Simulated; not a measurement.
# Single-point calculation, with input and output: GaPdH5

- system: GaPdH5 (Immm, 7 atoms in the cell)
- method: DFT, r2SCAN+rVV10, plane waves, PAW, no spin polarisation

The structure was built on a prototype by a generator; it need not be a known phase. The geometry comes from this level: r2scan-rvv10. Figures and captions count atoms from 1; the log counts them from 0 in places.

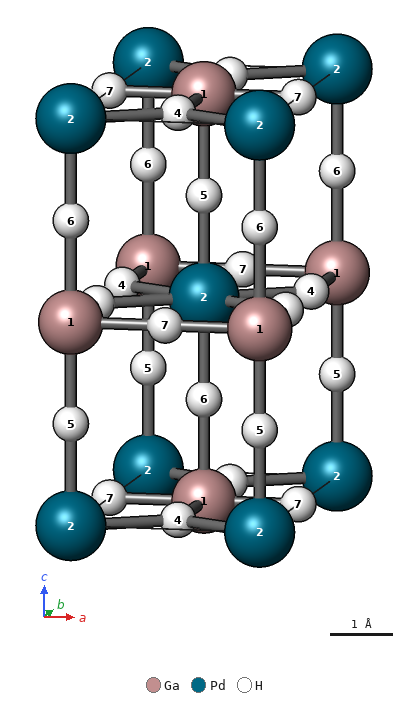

*The structure (ball-and-stick view of the cell 2 times as large as that of the calculation, set on its symmetry axes, seen slightly off an axis; atoms are numbered from 1 in the order of the input). An atom can appear more than once, as a periodic image.*

**The input**
```yaml
crystal:
  lattice:
    - [-1.5778503652, 2.9545269833, 3.3656994977]
    - [1.5778503652, -2.9545269833, 3.3656994977]
    - [1.5778503652, 2.9545269833, -3.3656994977]
  atoms:
    - { symbol: Ga, position: [0.5, 0.5, 0.0] }
    - { symbol: Pd, position: [0.0, 0.0, 0.0] }
    - { symbol: H, position: [0.8357342375, 0.5, 0.3357342375] }
    - { symbol: H, position: [0.1642657625, 0.5, 0.6642657625] }
    - { symbol: H, position: [0.250558384, 0.250558384, 0.0] }
    - { symbol: H, position: [0.749441616, 0.749441616, 0.0] }
    - { symbol: H, position: [0.5, 0.0, 0.5] }
kpoints:
  mp_grid: { grid: [10, 10, 10] }
  band_path:
    path:
      - [0.0, 0.0, 0.0]
      - [0.5, 0.5, -0.5]
      - [0.3049440871, 0.6950559129, -0.3049440871]
      - [-0.3049440871, 0.3049440871, 0.3049440871]
      - [0.4426483325, -0.4426483325, 0.4426483325]
      - [0.5573516675, 0.4426483325, -0.4426483325]
      - [0.0, 0.5, 0.0]
      - [0.25, 0.25, 0.25]
      - [0.5, 0.0, 0.0]
    npoints: 1
hamiltonian:
  xc: r2scan
  dispersion: rvv10
scf:
  occupations: { method: fermi_dirac, width: 0.03 }
  n_extra_bands: 5
output:
  forces: true
  stress: true
  eigenvalues: true
  write_density: true
  write_potential: true
  elf: true
  volumetric_format: npy
```

Machine: 4 threads of Arm Neoverse V1, 112 GiB of memory available, shared host.

Command:
```bash
dft run input.yaml --threads 4 --pin off --max-ram 4608MiB --backend cpu --events-out ev --progress --plain --runs-dir out
```

**The program's output**
```
scf.n_extra_bands = 5 over 18 filled bands (N_el = 36.0): the run solves 23 bands
Engine: dft, aarch64-unknown-linux-gnu
Pseudopotentials: kind: paw
Pseudopotential: Ga, paw, valence charge 13, recommended cutoff 500 eV (meta_gga), Ga.paw
Pseudopotential: Pd, paw, valence charge 18, recommended cutoff 500 eV (meta_gga), Pd.paw
Pseudopotential: H, paw, valence charge 1, recommended cutoff 500 eV (meta_gga), H.paw
Functional definition: r2SCAN+rVV10
  parameter k0 = 0.174
  parameter k1 = 0.065
  parameter a1 = 4.9479
  exchange = r2scan_x(k0 = k0, k1 = k1, a1 = a1)
  correlation = r2scan_c + rvv10(11.95, 0.0093)
Crystal: 7 atoms, lattice volume = 62.761 Å³
Basis set: ecut = 500 eV, 1607 PW (Γ), exchange–correlation on 160×160×160 points (64 copies of the dense FFT grid, shifted against one another)
Bands: 23, of which v1, the nominal top of the filled ones, is band 18 counted from 1 (17 counted from 0)
Symmetry: 8 space group operations
Space group: Immm (ITA 71), of the structure as read, at distance tolerance 4.0e-5 Å
k-points: 171 of 1000
Non-local potential: Ga, projectors of the file, l = 0: 2, l = 1: 2, l = 2: 3, l = 3: 1
Non-local potential: Pd, projectors of the file, l = 0: 2, l = 1: 2, l = 2: 2, l = 3: 1
Non-local potential: H, projectors of the file, l = 0: 2, l = 1: 1
PAW form: soft (Blöchl's): semilocal exchange-correlation on the pseudo side does not see the compensation charge
rVV10 density: all electrons in the spheres
PAW frozen core: Ga, regenerated for the run's functional (the file was generated under x = pbe(κ = 0.804, μ = 0.2195149727645171), c = pbe(β = 0.06672455060314922))
PAW frozen core: Pd, regenerated for the run's functional (the file was generated under x = pbe(κ = 0.804, μ = 0.2195149727645171), c = pbe(β = 0.06672455060314922))
PAW one-centre angular grid: Ga, 590 points (default); XC on 160 Gauss nodes
PAW one-centre angular grid: Pd, 590 points (default); XC on 160 Gauss nodes
PAW one-centre angular grid: H, 302 points (default); XC on 160 Gauss nodes
Initial density: superposition of atomic densities (neutral atoms: chi_scale 0, normalization atom), corrected by the library's trained network
Initial wavefunctions: pseudopotential atomic-orbital guess
Functional: x = r2scan, c = r2scan + rvv10(b = 11.95, C = 0.0093); τ floored in thin density (d = 2e-4 eV/Å³)
SCF iter   1: F=—  HF=-10851.198273 eV  |F-HF|=—  |Δ(HF+E_count)|=         —  Δρ=1.06e-2  dr2=3.33e-2  dr2_τ=3.37e-2  ethr=1.77e-3  ⟨swp⟩=6.0  Hψ=17738  notcnv=0
preconditioner: auto → LDOS  [metal: Δε(μ)=0.030 eV  Ē_g=13.602 eV  σ=0.030 eV  W_gap=0.24  n_scr=16 (ndim 8)  ℏωp=24.8 eV  f_vac=0.050  D(μ)=1.24/eV (n_scr^D=6)  β→1.0]
SCF iter   2: F=—  HF=-10851.213836 eV  |F-HF|=—  |Δ(HF+E_count)|=   1.56e-2  Δρ=5.30e-3  dr2=1.53e-2  dr2_τ=2.49e-4  ethr=9.24e-5  ⟨swp⟩=2.9  Hψ=8857  notcnv=0  defer=128
SCF iter   3: F=—  HF=-10851.202767 eV  |F-HF|=—  |Δ(HF+E_count)|=   1.11e-2  Δρ=2.64e-3  dr2=2.14e-3  dr2_τ=2.90e-5  ethr=4.24e-5  ⟨swp⟩=2.2  Hψ=6955  notcnv=0  defer=128
SCF iter   4: F=—  HF=-10851.201984 eV  |F-HF|=—  |Δ(HF+E_count)|=   7.83e-4  Δρ=7.27e-4  dr2=2.39e-4  dr2_τ=1.50e-5  ethr=5.95e-6  ⟨swp⟩=2.0  Hψ=6904  notcnv=0  defer=128
SCF iter   5: F=—  HF=-10851.201977 eV  |F-HF|=—  |Δ(HF+E_count)|=   7.57e-6  Δρ=2.30e-4  dr2=2.05e-5  dr2_τ=4.07e-6  ethr=6.63e-7  ⟨swp⟩=2.2  Hψ=6280  notcnv=0  defer=128
SCF iter   6: F=—  HF=-10851.201978 eV  |F-HF|=—  |Δ(HF+E_count)|=   1.53e-6  Δρ=4.97e-5  dr2=6.36e-7  dr2_τ=1.00e-7  ethr=5.68e-8  ⟨swp⟩=2.0  Hψ=5554  notcnv=0  defer=128
SCF iter   7: F=-10851.201979 eV  HF=-10851.201979 eV  |F-HF|=3.47e-9  |Δ(HF+E_count)|=   5.58e-7  Δρ=8.27e-6  dr2=2.00e-8  dr2_τ=3.02e-9  ethr=2.78e-10  ⟨swp⟩=12.4  Hψ=30011  notcnv=0
SCF 1 converged in 7 iterations: F = -10851.201979 eV  dr2 = 2.00e-8
  greatest PAW one-centre occupation: 1.003 electrons in one spin orbital (limit 2), on the Pd atom at site 1 (counted from 0), in its partial waves of l = 0
```

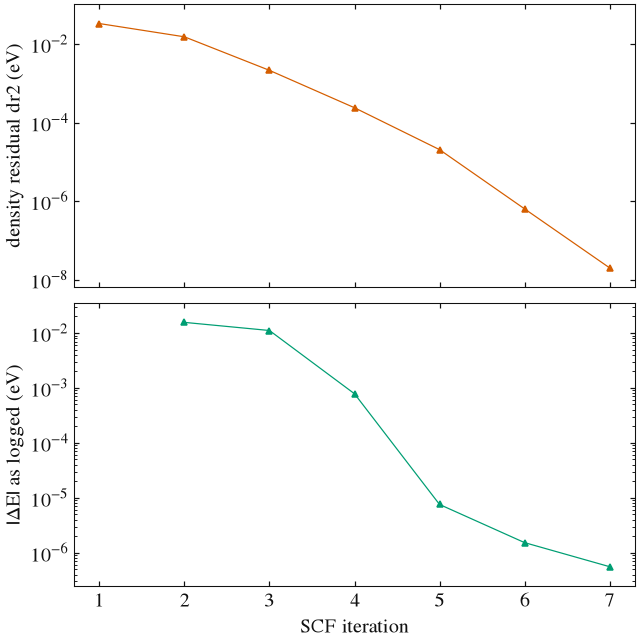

*Convergence of the self-consistent field: density residual dr2 and size of the energy change against the SCF iteration.*

The residual falls at every step.

```
NSCF: frozen V_eff on 9 k-points
SCF converged after 7 iterations
Free energy (F): -10851.201979 eV
Harris-Foulkes:  -10851.201979 eV  (|F-HF|=3.47e-9)
Internal energy: -10851.198130 eV  (E = F + TS)
E sigma→0 (E₀):  -10851.200054 eV
Entropy (-TS):   -0.003848 eV (-0.550 meV/atom)
Fermi energy:    6.890982 eV
--- Per-component energies (eV) ---
  E_band       = -476.385877
  E_kinetic    = 696.603140
  E_local      = -4988.495737  (includes V_loc(G=0)·N_el)
  E_nonlocal   = 651.062317
  E_hartree    = 2134.694836
  E_xc         = -264.366949
  E_vxc        = -354.375612  (∫ρ·V_xc dr)
  E_paw        = -5777.467773  (= ΣΔE_a)
  E_vpaw       = -774.138661  (= ΣTr[D̂ρ^β])
  E_aug_tail   = -0.001196  (compensation charges beyond the density's cutoff)
  E_vtau       = 23.568624  (kinetic-family band-sum trace: ∫τ·v_τ [+ j·A + Jᵃ·Aᵃ] dr)
  E_ewald      = -3302.121611
  E_core_change = -1.105156  (= ΣΔE_core)
  E_smearing   = -0.003848  (= −TS)
  E_closure    = 0.000000  (closes the sum)
  Σ components = -10851.201979   (vs F -10851.201979, Δ=0.00e0)
--- Forces (eV/Å), atoms counted from 1 ---
  atom   1  Ga     0.00000000     0.00000000     0.00000000
  atom   2  Pd     0.00000000     0.00000000     0.00000000
  atom   3  H      0.00000000    -0.00685001     0.00000000
  atom   4  H      0.00000000     0.00685001     0.00000000
  atom   5  H      0.00000000     0.00000000    -0.00213682
  atom   6  H      0.00000000     0.00000000     0.00213682
  atom   7  H      0.00000000     0.00000000     0.00000000
  max |Σ_I F_I| component: 4.34e-19 eV/Å
--- Stress (GPa, compression-positive) ---
        0.194174       0.000000       0.000000
        0.000000       0.017892       0.000000
        0.000000       0.000000      -0.165948
  P = ⅓ Tr σ = 0.0154 GPa (0.154 kbar)
--- Band table (eV; the first three rows and the last of 171) ---
  k-point 0: bands = ["-80.3735", "-45.3396", "-45.3195", "-45.1196", "-9.0854", "-8.6977", "-8.5263", "-8.5119", "-8.4486", "-4.2244", "0.0414", "2.0521", "2.2984", "3.0078", "3.6247", "4.0847", "4.2219", "4.6710", "10.9214", "12.5662", "12.8643", "13.6669", "13.7729"]
  k-point 1: bands = ["-80.3732", "-45.3393", "-45.3252", "-45.1189", "-9.0395", "-8.6965", "-8.5253", "-8.5184", "-8.4551", "-4.0540", "0.1039", "1.9684", "2.3004", "2.5850", "3.6889", "4.1316", "4.4162", "5.0900", "10.2298", "11.6305", "12.6418", "13.2068", "13.7888"]
  k-point 2: bands = ["-80.3724", "-45.3399", "-45.3383", "-45.1172", "-8.9196", "-8.6936", "-8.5354", "-8.5224", "-8.4719", "-3.5565", "0.2901", "1.6805", "2.2632", "2.3327", "3.8300", "3.9017", "4.2623", "6.3929", "8.5657", "10.5608", "13.0390", "13.7299", "13.9072"]
  k-point 170: bands = ["-80.3735", "-45.3398", "-45.3195", "-45.1197", "-9.0869", "-8.7102", "-8.5174", "-8.5111", "-8.4475", "-3.2860", "-0.3700", "0.9465", "1.9565", "2.1095", "4.0313", "4.1106", "4.2584", "4.4010", "9.8275", "12.9887", "13.3580", "15.3284", "16.1013"]
```

**File bands.tsv**
```
# k_distance	band_0	band_1	band_2	band_3	band_4	band_5	band_6	band_7	band_8	band_9	band_10	band_11	band_12	band_13	band_14	band_15	band_16	band_17	band_18	band_19	band_20	band_21	band_22
# fermi_ev = 6.890982
# lock_threshold_ev = 1e-6
# [0, 0, 0] at k_distance = 0.000000
# [0.5, 0.5, -0.5] at k_distance = 0.933414
# [0.3049440871, 0.6950559129, -0.3049440871] at k_distance = 1.710150
# [-0.3049440871, 0.3049440871, 0.3049440871] at k_distance = 2.741046
# [0.4426483325, -0.4426483325, 0.4426483325] at k_distance = 4.277509
# [0.5573516675, 0.4426483325, -0.4426483325] at k_distance = 5.519544
# [0, 0.5, 0] at k_distance = 6.625785
# [0.25, 0.25, 0.25] at k_distance = 7.157443
# [0.5, 0, 0] at k_distance = 8.152972
# levels_relative_to = fermi_ev
# free_energy_ev = -10851.201979
# largest_residual_norms_ev = 2.901e-3 2.285e-3 2.079e-3 2.827e-3 7.226e-4 8.327e-4 7.712e-4 7.541e-4 8.247e-4 5.209e-4 6.852e-4 6.418e-4 8.189e-4 8.881e-4 6.376e-4 3.897e-4 9.705e-4 7.377e-4 1.242e-3 1.403e-3 1.093e-3 1.098e-3 6.931e-4
0.000000	-87.264487	-52.230631	-52.210487	-52.010552	-15.976376	-15.588710	-15.417325	-15.402893	-15.339622	-11.115370	-6.849543	-4.838929	-4.592595	-3.883179	-3.266310	-2.806253	-2.669041	-2.219954	4.030391	5.675192	5.973347	6.775894	6.881966
0.933414	-87.264479	-52.230824	-52.210527	-52.010676	-15.977864	-15.601140	-15.408405	-15.402063	-15.338453	-10.176937	-7.261000	-5.944465	-4.934453	-4.781503	-2.859724	-2.780387	-2.632600	-2.489989	2.936557	6.097747	6.467038	8.437462	9.210329
1.710150	-87.261663	-52.262731	-52.227162	-52.004575	-15.592556	-15.542142	-15.462380	-15.405231	-15.398863	-8.366665	-6.324869	-6.129299	-5.014271	-4.831438	-3.291837	-2.809782	-2.367714	-2.222900	0.476259	3.471362	5.899692	6.552372	9.388590
2.741046	-87.261663	-52.262731	-52.227162	-52.004575	-15.592556	-15.542142	-15.462380	-15.405231	-15.398863	-8.366665	-6.324869	-6.129299	-5.014271	-4.831438	-3.291837	-2.809782	-2.367714	-2.222900	0.476259	3.471362	5.899692	6.552372	9.388590
4.277509	-87.264479	-52.230832	-52.210513	-52.010664	-15.977755	-15.600207	-15.408704	-15.402038	-15.338491	-10.166113	-7.435887	-5.914782	-4.968961	-4.536987	-2.859180	-2.783402	-2.633767	-2.432642	2.881398	6.147821	6.412828	8.220353	9.132678
5.519544	-87.264479	-52.230832	-52.210513	-52.010664	-15.977755	-15.600207	-15.408704	-15.402038	-15.338491	-10.166113	-7.435887	-5.914782	-4.968961	-4.536987	-2.859180	-2.783402	-2.633767	-2.432642	2.881398	6.147821	6.412828	8.220353	9.132678
6.625785	-87.261303	-52.269480	-52.226700	-52.003777	-15.578946	-15.490198	-15.470166	-15.406377	-15.405765	-7.374476	-6.897516	-6.447131	-6.420970	-3.536863	-3.377434	-2.849178	-2.253854	-0.735455	1.636336	2.397682	4.231644	5.250915	6.825222
7.157443	-87.261304	-52.269476	-52.226698	-52.003774	-15.579434	-15.490287	-15.471689	-15.406518	-15.405997	-7.651177	-6.660398	-6.554402	-5.356105	-4.636315	-3.543465	-2.831556	-2.613481	-0.904890	1.660214	4.448597	5.422347	5.761026	6.115980
8.152972	-87.264480	-52.230727	-52.210497	-52.010615	-15.976208	-15.584580	-15.412838	-15.402080	-15.338966	-10.162655	-8.329543	-6.930677	-3.516923	-2.940698	-2.814968	-2.649845	-1.984055	-1.291844	0.448221	4.637388	5.872351	6.876229	10.047962
```

**File rho_z.tsv**
```
# z_ang	rho[e/angstrom^3]
# format = dft-planar-average/11
# lattice	-1.577850365	2.954526983	3.365699498
# lattice	1.577850365	-2.954526983	3.365699498
# lattice	1.577850365	2.954526983	-3.365699498
# sites	7
# site	31	0.000000000	0.000000000	3.365699498
# site	46	0.000000000	0.000000000	0.000000000
# site	1	0.000000000	1.983871728	3.365699498
# site	1	1.577850365	0.970655255	0.000000000
# site	1	0.000000000	0.000000000	1.686608454
# site	1	0.000000000	0.000000000	5.044790541
# site	1	0.000000000	2.954526983	0.000000000
0.000000	1.627932e0
0.118709	1.583257e0
0.237417	1.460297e0
0.356126	1.286609e0
0.474834	1.093667e0
0.593543	9.060888e-1
0.712252	7.378889e-1
0.830960	5.946044e-1
0.949669	4.771616e-1
1.068377	3.845842e-1
1.187086	3.149318e-1
1.305795	2.651734e-1
1.424503	2.310764e-1
1.543212	2.078735e-1
1.661921	1.915215e-1
1.780629	1.796008e-1
1.899338	1.711784e-1
2.018046	1.659211e-1
2.136755	1.632870e-1
2.255464	1.623435e-1
2.374172	1.621593e-1
2.492881	1.623435e-1
2.611589	1.632870e-1
2.730298	1.659211e-1
2.849007	1.711784e-1
2.967715	1.796008e-1
3.086424	1.915215e-1
3.205132	2.078735e-1
3.323841	2.310764e-1
3.442550	2.651734e-1
3.561258	3.149318e-1
3.679967	3.845842e-1
3.798676	4.771616e-1
3.917384	5.946044e-1
4.036093	7.378889e-1
4.154801	9.060888e-1
4.273510	1.093667e0
4.392219	1.286609e0
4.510927	1.460297e0
4.629636	1.583257e0
```

**File v_z.tsv**
```
# z_ang	v_es[eV]	v_tot[eV]
# format = dft-planar-average/11
# xc	r2scan
# density_cutoff_ev	2500
# datasets	Ga=:simpson_from_first_knot:soft:shift=0	Pd=:simpson_from_first_knot:soft:shift=0	H=:simpson_from_first_knot:soft
# lattice	-1.577850365	2.954526983	3.365699498
# lattice	1.577850365	-2.954526983	3.365699498
# lattice	1.577850365	2.954526983	-3.365699498
# sites	7
# site	31	0.000000000	0.000000000	3.365699498
# site	46	0.000000000	0.000000000	0.000000000
# site	1	0.000000000	1.983871728	3.365699498
# site	1	1.577850365	0.970655255	0.000000000
# site	1	0.000000000	0.000000000	1.686608454
# site	1	0.000000000	0.000000000	5.044790541
# site	1	0.000000000	2.954526983	0.000000000
0.000000	-2.143137e0	-1.459148e1
0.118709	-1.972015e0	-1.439375e1
0.237417	-1.498653e0	-1.384207e1
0.356126	-8.041917e-1	-1.301818e1
0.474834	4.357960e-2	-1.198518e1
0.593543	9.709065e-1	-1.081167e1
0.712252	1.885745e0	-9.592974e0
0.830960	2.729925e0	-8.399205e0
0.949669	3.514066e0	-7.233379e0
1.068377	4.266534e0	-6.080650e0
1.187086	4.995324e0	-4.949233e0
1.305795	5.696336e0	-3.859813e0
1.424503	6.345264e0	-2.851047e0
1.543212	6.927698e0	-1.955542e0
1.661921	7.418766e0	-1.221635e0
1.780629	7.790414e0	-6.888532e-1
1.899338	8.058941e0	-3.255550e-1
2.018046	8.261854e0	-6.565001e-2
2.136755	8.411385e0	1.206673e-1
2.255464	8.503420e0	2.332011e-1
2.374172	8.535325e0	2.713277e-1
2.492881	8.503420e0	2.332011e-1
2.611589	8.411385e0	1.206673e-1
2.730298	8.261854e0	-6.565001e-2
2.849007	8.058941e0	-3.255550e-1
2.967715	7.790414e0	-6.888532e-1
3.086424	7.418766e0	-1.221635e0
3.205132	6.927698e0	-1.955542e0
3.323841	6.345264e0	-2.851047e0
3.442550	5.696336e0	-3.859813e0
3.561258	4.995324e0	-4.949233e0
3.679967	4.266534e0	-6.080650e0
3.798676	3.514066e0	-7.233379e0
3.917384	2.729925e0	-8.399205e0
4.036093	1.885745e0	-9.592974e0
4.154801	9.709065e-1	-1.081167e1
4.273510	4.357960e-2	-1.198518e1
4.392219	-8.041917e-1	-1.301818e1
4.510927	-1.498653e0	-1.384207e1
4.629636	-1.972015e0	-1.439375e1
```

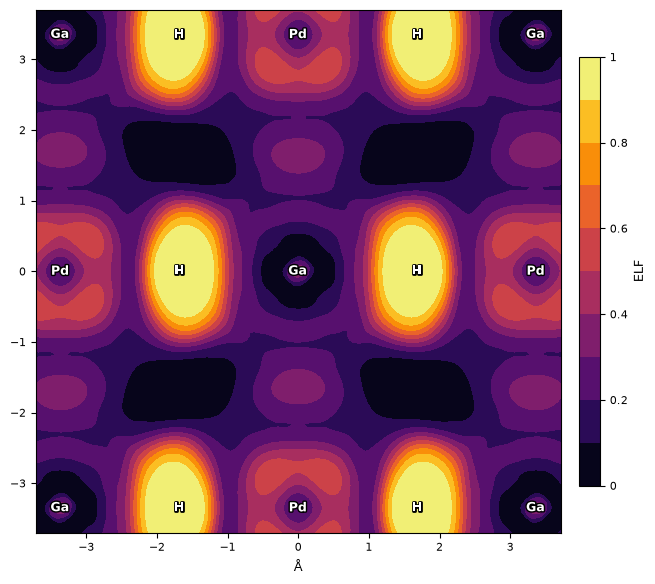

*ELF on the (110) plane of the conventional cell.*

Atoms in the plane: Ga, Pd and H. Pd–H (1.69 Å): the ELF climbs to about 1 towards the hydrogen, as it does in any bond to H. Ga–H (1.68 Å): the ELF climbs to about 1 towards the hydrogen. The strong features right at Pd lie inside the PAW spheres (semicore, d or f shells) and say nothing about bonding. In a PAW calculation such maps are meaningful between the atoms, not at the nuclei.

**Summary**

- outcome: converged
- space group (tolerance 0.01 Å): Immm (71)
- electrons treated: 36
- free energy: −10851.2020 eV
- Fermi energy: 6.891 eV
- band gap: none (metallic)
- pressure: 0.02 GPa
- largest force (length of the vector): 0.007 eV/Å
- wall time: 17 s (CPU time 62 s)
- peak memory: 0.84 GiB
